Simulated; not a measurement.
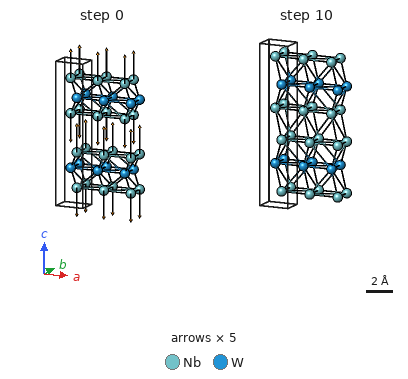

The structure of solid Nb2W (built on the 2H molybdenite_194 type) (coarse preliminary run) before (left) and after (right) a relaxation, at one scale. The orange arrows give the displacements (the part carried along by the change of the cell is left out), magnified 5 times.

A ball-and-stick model of the cell of the calculation, repeated 3 × 2 × 1 with one cell outlined, seen slightly off an axis.

Case: 2H molybdenite type (P6_3/mmc, No. 194).

All numbers below come from an electronic-structure code, DFT PBE, scalar-relativistic, plane waves, PAW.

Input
```yaml
crystal:
  lattice:
    - [2.9860940332, 0.0, 0.0]
    - [-1.4930470166, 2.5860332908, 0.0]
    - [0.0, 0.0, 11.6146812831]
  atoms:
    - { symbol: Nb, position: [0.3333333333, 0.6666666667, 0.6275] }
    - { symbol: Nb, position: [0.6666666667, 0.3333333333, 0.1275] }
    - { symbol: Nb, position: [0.3333333333, 0.6666666667, 0.8725] }
    - { symbol: Nb, position: [0.6666666667, 0.3333333333, 0.3725] }
    - { symbol: W, position: [0.3333333333, 0.6666666667, 0.25] }
    - { symbol: W, position: [0.6666666667, 0.3333333333, 0.75] }
basis:
  ecutwfc: 420
kpoints:
  mp_grid: { grid: [6, 6, 2] }
hamiltonian:
  xc: pbe
scf:
  occupations: { method: gaussian, width: 0.1 }
  lower_state_search: "off"
output:
  forces: true
  stress: true
  eigenvalues: true
relax:
  adjacent_minimum: "off"
  f_tol: 0.04
  max_steps: 70
  cell: { stress_tol: 0.4 }
```

Run as
```bash
dft run input.yaml --threads 1 --pin off --max-ram 2560MiB --backend cpu --events-out ev --progress --plain --runs-dir out
```

### Describe what moved and what it gained.

After 7 accepted moves (10 points after the start) the energy has fallen by 2783 meV per atom. The largest force component goes from 14 to 0.0057 eV/Å. The pressure goes from 125.82 to −0.07 GPa. The line search rejected the trial step at point 8 of the run, counted from 0. At 2 points the geometry stayed and the basis and grid were re-selected for the new cell (energy shift of 1.4 meV per atom at most each time). The largest moves relative to the cell, 0.48 Å, are those of Nb1, Nb2, Nb3 and Nb4. Nb3 goes along +c. W stays in place. The volume changes by +21.0 %, with a = b 2.986 → 3.098 Å (+3.8 %), c 11.615 → 13.056 Å (+12.4 %). Among the contacts that change: Nb1–Nb3 2.846 → 4.152 Å, Nb1–W6 2.235 → 2.740 Å, Nb1–Nb4 3.427 → 2.974 Å, W5–W5 2.986 → 3.098 Å. The space group stays P6_3/mmc (No. 194). Cost: 84 s on 1 thread of Arm Neoverse N1, with other jobs on the host, peak memory 0.4 GiB.
